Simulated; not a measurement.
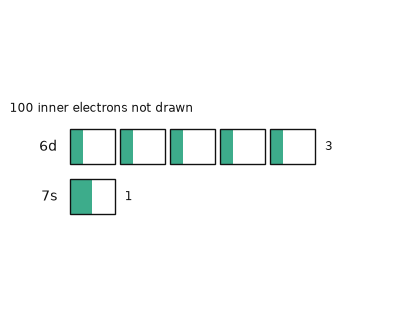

**Figure 1.** The outer shells as the input fills them: a box for each of the 2l + 1 orbitals, shaded by the share of the shell that is filled, with the electron count at the right.

Atomic calculation, with input and output: Rf

- system: the neutral rutherfordium atom in the configuration [Rn] 5f14 6d3 7s1.
- method: scalar-relativistic Kohn-Sham, r2SCAN, spin-unpolarised, spherical densities, finite nucleus (the in-house radial solver)

### Key numbers

- outcome: converged
- total energy: −38465.4760 hartree
- kinetic energy: 48113.4350 hartree
- electron–nucleus energy: −100022.6747 hartree
- Hartree energy: 14036.3410 hartree
- exchange–correlation energy: −592.577251 hartree
- radius at density 0.001 e/bohr³: 4.99 bohr
- SCF iterations: 13
- hardware: 1 CPU thread, shared host

### Input
```
Z 104
configuration [Rn] 5f14 6d3 7s1
relativity scalar-relativistic
functional r2scan,r2scan
spin unpolarised
nucleus finite rms 5.9532 fm
c 137.035999084
```

Energies in input and log are in hartree, lengths in bohr (the nuclear radius in fm).

### The program's output
```
1s      1   2.0000       -5799.34227590
2s      1   2.0000       -1141.12536615
2p      1   6.0000        -899.02146208
3s      1   2.0000        -299.67219224
3p      1   6.0000        -234.08286299
3d      1  10.0000        -187.65328421
4s      1   2.0000         -81.99317598
4p      1   6.0000         -60.64091794
4d      1  10.0000         -42.85718428
4f      1  14.0000         -25.37315873
5s      1   2.0000         -19.43643946
5p      1   6.0000         -12.55423864
5d      1  10.0000          -6.32906396
5f      1  14.0000          -0.63446289
6s      1   2.0000          -2.86778766
6p      1   6.0000          -1.24336059
6d      1   3.0000          -0.06513218
7s      1   1.0000          -0.20577907
Etot -38465.47595633096
Ekin 48113.43499001252
Encl -100022.67467731478
Eh 14036.34098229234
Exc -592.5772513210568
err 2.572341783981695e-07
it 13
```

### Orbitals

```tsv
orbital	occupation	energy (eV)	⟨r⟩ (bohr)	outer maximum (bohr)
1s	2	−157808.1	0.01124	0.00635
2s	2	−31051.6	0.04711	0.0395
2p	6	−24463.6	0.04576	0.0352
3s	2	−8154.5	0.1221	0.113
3p	6	−6369.7	0.1294	0.119
3d	10	−5106.3	0.1187	0.0981
4s	2	−2231.1	0.2614	0.250
4p	6	−1650.1	0.2872	0.274
4d	10	−1166.2	0.2967	0.276
4f	14	−690.439	0.2851	0.235
5s	2	−528.892	0.5271	0.506
5p	6	−341.618	0.6008	0.570
5d	10	−172.223	0.6885	0.632
6s	2	−78.036	1.146	1.05
6p	6	−33.834	1.462	1.28
5f	14	−17.265	0.9410	0.740
7s	1	−5.600	3.357	2.81
6d	3	−1.772	2.946	1.95
```

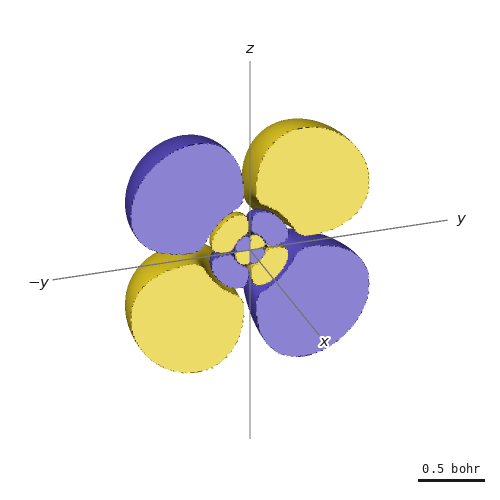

**Figure 2.** The 5d(yz) orbital. The radial function comes from the spherical calculation and is multiplied by a real spherical harmonic; the overall sign is chosen so that the largest lobe of P(r) is positive; at the scalar-relativistic level it is the large component. The surface of constant |ψ| that holds about 90 % of the electron is drawn, yellow where ψ is positive and blue where it is negative, with the half in front of the yz plane cut away and the cut face painted. It has the nodal planes xy and xz and 2 radial nodes, at r = 0.132 and 0.351 bohr. The outermost maximum of P² lies at 0.632 bohr, ⟨r⟩ = 0.688 bohr, 90 % of the charge lies within 0.997 bohr, and the eigenvalue is −172.2 eV, with 10 electrons in the shell.

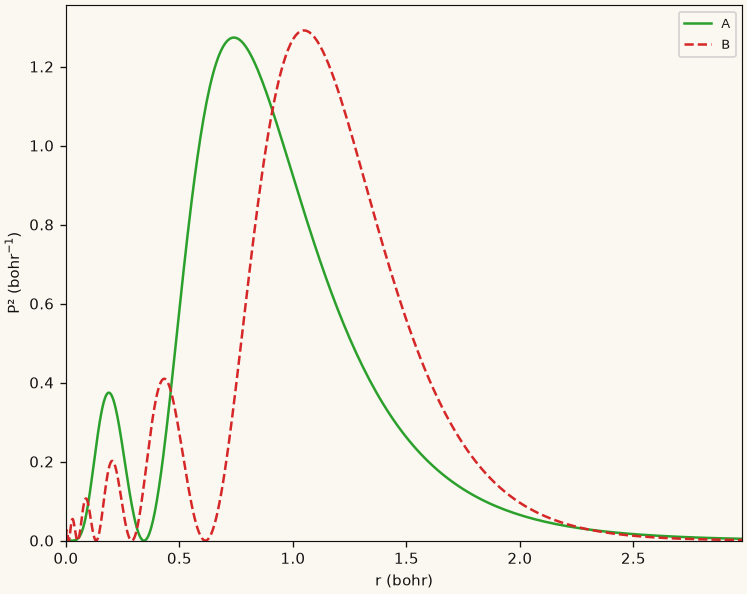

**Figure 3.** The radial probability densities P² of 6s and 5f. A is 5f; B is 6s. 5f: outer maximum at 0.740 bohr, ⟨r⟩ = 0.941 bohr, 1 node, eigenvalue −17.3 eV; 6s: outer maximum at 1.05 bohr, ⟨r⟩ = 1.15 bohr, 5 nodes, eigenvalue −78.0 eV. The innermost lobes are too small to be seen at this scale.

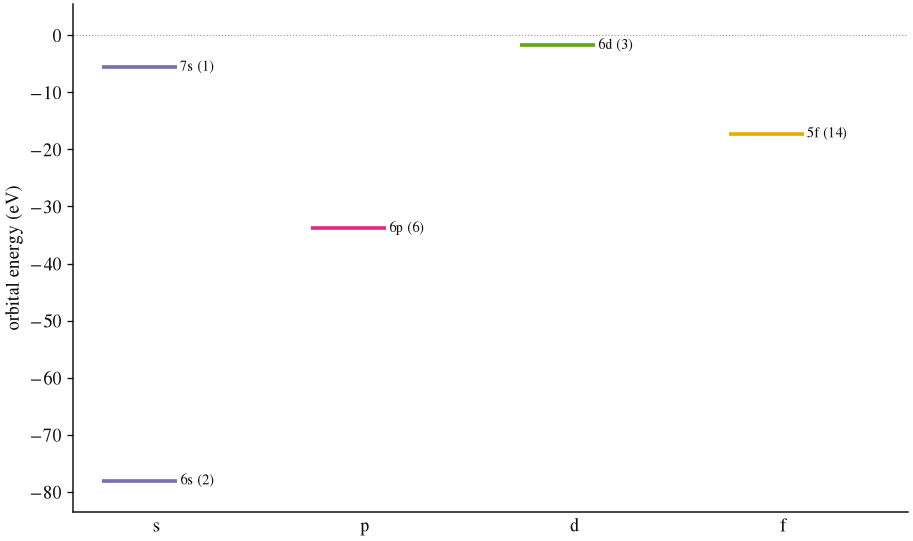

**Figure 4.** The outer levels are drawn by angular momentum (occupations in brackets). The highest occupied level is 6d at −1.77 eV. From the top down the occupied levels run 6d (−1.77 eV), 7s (−5.60 eV), 5f (−17.3 eV), 6p (−33.8 eV), 6s (−78.0 eV).

The run behind this took 0.2 s on one thread (processor not recorded).
